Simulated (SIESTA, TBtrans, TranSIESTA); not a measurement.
# Green-function transport: 11 atomic layers of Ge(001), Ge-terminated, between Pt(100) leads (relaxed at zero bias, lead layers held), part 4 of 4

Aim: how much does the transmission of 11 atomic layers of Ge(001), Ge-terminated, between Pt(100) leads (relaxed at zero bias, lead layers held) hang on the level of theory, and what does each level cost? The current runs along the third cell vector; the first and last atoms are layers of the leads.

SIESTA 5.4.2, TranSIESTA 5.4.2 and TBtrans 5.4.2; PBE, numerical atomic orbitals (DZP), PseudoDojo norm-conserving files converted to PSML; other levels are named step by step (the session's first sound run).

So far, conductance (G₀): step 5 (T(E) at 0 V) 0.152; step 7 (case periodic cell) 0.153; step 9 (case basis SZP, periodic cell) 0.143; step 11 (LDA PseudoDojo norm-conserving, case functional LDA, periodic …) 0.172.

## 13. Transmission at zero bias

This step: PBE, numerical atomic orbitals (DZP), PseudoDojo norm-conserving files converted to PSML; Hamiltonian of the periodic cell between leads' self-energies (TBtrans 5.4.2).

Contents of TBT.fdf:

```
TS.Voltage 0 eV
TBT.HS DEV.TSHS
%block TBT.k
  28 0 0 0.0
  0 28 0 0.0
  0 0 1 0.0
%endblock TBT.k
%block TBT.Contour.line
  from -0.62 eV to 0.62 eV
  delta 0.04 eV
  method mid-rule
%endblock TBT.Contour.line
TBT.T.Bulk true
TBT.DOS.Gf true
TBT.T.Eig 0
TBT.Elecs.Eta 0.0001 eV
%include DEV.fdf
```

On the command line:

```bash
> OMP_NUM_THREADS=1 mpirun -n 4 tbtrans TBT.fdf > dense.tbt0.out
```

Output:

```text
[set-up: chosen lines alone; mixer, timer, moment and ruler lines and repeats of a warning are left out throughout]
                           *  WELCOME TO TBtrans  *
reinit: Reading from file TBT.fdf
reinit: System Label: DEV
tbt: Number of transport k-points = 394
tbt: Electronic temperature (reference)             =  300.0000 K
tbt: No applied bias
tbt:           >> Electrodes <<
tbt: >> Left
tbt:   Chemical shift                               =    0.000000 eV
tbt:   Electronic temperature                       =  300.000000 K
[...]
tbt:   Electronic temperature                       =  300.000000 K
tbt:   Electrode self-energy imaginary Eta          =  0.1000E-03 eV
ts:              >> TBtrans contour <<
 Left principal cell is perfect!
 Right principal cell is perfect!
Region (21): [A]-device
  [ 9 -- 29 ]
  [ 1 -- 8 ]
  [ 9 -- 14 ]
  [ 30 -- 37 ]
  [ 23 -- 29 ]
Region (5): [TRI] device region
tbt: [memory] sum of electrode and sparse: 15.557 MB
tbt: Estimated file size of DEV.TBT.nc: 32.401 MB
[...]
Currents (ensure entire Fermi function window):
Left -> Right, V [V] / I [A]:  0.00000     V /  0.00000     A
Left -> Right, V [V] / P [W]:  0.00000     V /  0.00000     W
```

Wall time 20 min (4 MPI ranks of Arm Neoverse V1, shared host); peak memory 0.25 GiB.

One spin. Table of transmission by energy, zero at the Fermi level:

```tsv
energy (eV)	transmission
-0.600	0.195
-0.520	0.205
-0.440	0.199
-0.400	0.197
-0.320	0.190
-0.240	0.186
-0.160	0.184
-0.120	0.176
-0.040	0.177
0.000	0.163
0.040	0.154
0.120	0.130
0.160	0.131
0.240	0.122
0.320	0.120
0.400	0.110
0.440	0.0801
0.520	0.106
0.600	0.118
```

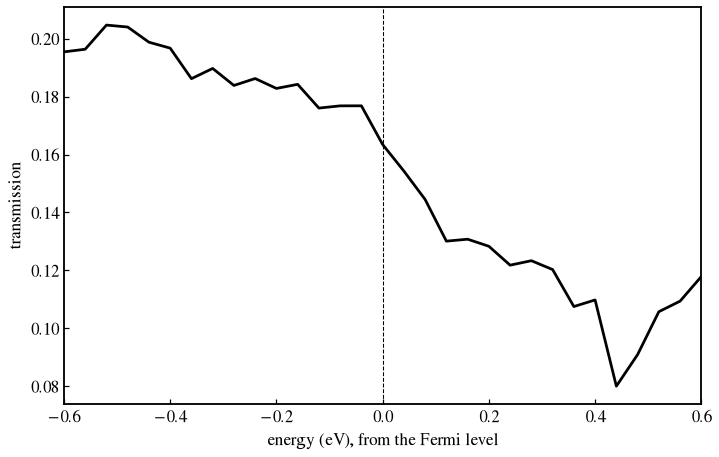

Transmission against energy.

The conductance is 0.164 G0, 7.3 % over that of the case PBE, DZP. Per area that is a resistance of 0.0124 Ω µm².

## 14. Levels compared

This step: transmission of one junction over levels of basis, functional and code, with cost (SIESTA post-processed).

The levels are set side by side. They share one geometry, unless a row names other leads, so they differ by the settings that each row names.

Times from shared hosts. Ladder, by row:

```tsv
level	program	T at E_F, sum over listed spins	conductance (G0)	r.m.s. of T(E) from the first row	core-minutes, all zero-bias steps
PBE, DZP	TBtrans	0.1484	0.1524	0	202.7
periodic cell	TBtrans	0.1499	0.1531	0.001867	101
basis SZP, periodic cell	TBtrans	0.1369	0.1426	0.008438	39.07
functional LDA, periodic cell	TBtrans	0.1728	0.1719	0.01792	99.93
periodic cell, transverse k mesh 28×28	TBtrans	0.1635	0.1635	0.01402	154.7
```

1e-10 stands for smaller values and for energies where a level's lead has no channel. Transmission against energy, zero at the Fermi level:

```tsv
energy (eV)	PBE, DZP	periodic cell	basis SZP, periodic cell	functional LDA, periodic cell	periodic cell, transverse k mesh …
-0.600	0.192	0.194	0.185	0.204	0.195
-0.520	0.214	0.216	0.200	0.216	0.205
-0.480	0.203	0.198	0.203	0.213	0.204
-0.400	0.168	0.170	0.162	0.185	0.197
-0.320	0.205	0.204	0.195	0.221	0.190
-0.280	0.204	0.204	0.198	0.222	0.184
-0.200	0.190	0.190	0.178	0.209	0.183
-0.120	0.191	0.191	0.185	0.203	0.176
0.000	0.148	0.150	0.137	0.173	0.163
0.080	0.145	0.147	0.134	0.166	0.144
0.120	0.132	0.133	0.127	0.149	0.130
0.200	0.141	0.141	0.134	0.154	0.128
0.320	0.0989	0.0991	0.0903	0.112	0.120
0.400	0.0998	0.0995	0.0884	0.110	0.110
0.480	0.0964	0.0963	0.0846	0.125	0.0910
0.600	0.136	0.135	0.121	0.165	0.118
```

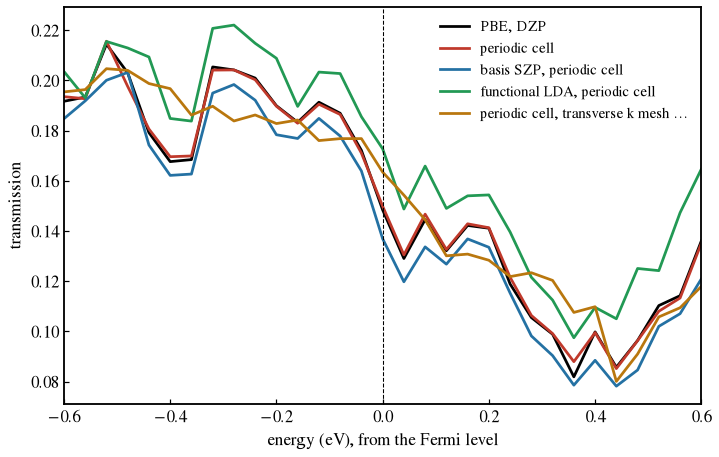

Transmission, plotted against energy.

## 15. What came out

```
conductance, PBE, DZP                                                                : 0.152 G₀
conductance, periodic cell                                                           : 0.153 G₀
conductance, basis SZP, periodic cell                                                : 0.143 G₀
conductance, functional LDA, periodic cell                                           : 0.172 G₀
conductance, periodic cell, transverse k mesh 28×28                                  : 0.164 G₀
largest force component left on a free atom in the relaxation shown, at its settings : 0.0716 eV/Å
```

What this shows: The conductance is 0.152 G0 by PBE, DZP and spans 0.143 (basis SZP, periodic cell) to 0.172 G0 (functional LDA, periodic cell) over the 5 levels of the ladder counted here; side tests aren't counted. So the choice matters moderately. In the case PBE, DZP the junction passes 3.7 % of what the lead's channels allow. Among rungs that give a conductance the cost spans 39 to 203 core-minutes on shared hosts, where costs within about 30 % count as alike and the number of cycles enters too; among the ladder's rungs the cheapest within 10 % of the conductance by PBE, DZP is basis SZP, periodic cell, a match at the Fermi level that need not hold over the whole curve. In the case basis SZP, periodic cell T(E) doesn't run one way near the Fermi level; it lies from 0.12 to 0.18 within 0.08 eV. T(E) is not on one transverse mesh throughout (14×14 and 28×28), so differences between cases hold the meshes' errors too. TranSIESTA warns that the electrodes have fewer than the 20 k-points along the current that it recommends. The first level has open boundaries; rungs on a periodic cell are best compared with each other, since against an open run the change of boundary enters too. The barrier is strained to the lead's lattice, with one termination and registry; semilocal functionals give it too small a gap. Spin-orbit coupling is left out. Of the session's 17 records, 4 are not shown: repeated electrode runs and relaxations, cycles of the same form as earlier ones, some side tests of settings, or summaries that rest on unsound runs.

[Logs are printed without paths, hosts, clocks, repeated set-up lines and the standing remarks that a program may print on its own settings, such as how far it seeks lower states.]

[Hosts, paths, dates, database ids (printed as entryN), source tags and the programs' standing remarks are cut or masked in the printed files.]

[The hand estimate by Mott's formula is printed only where it lies within 25 % of the full integral.]
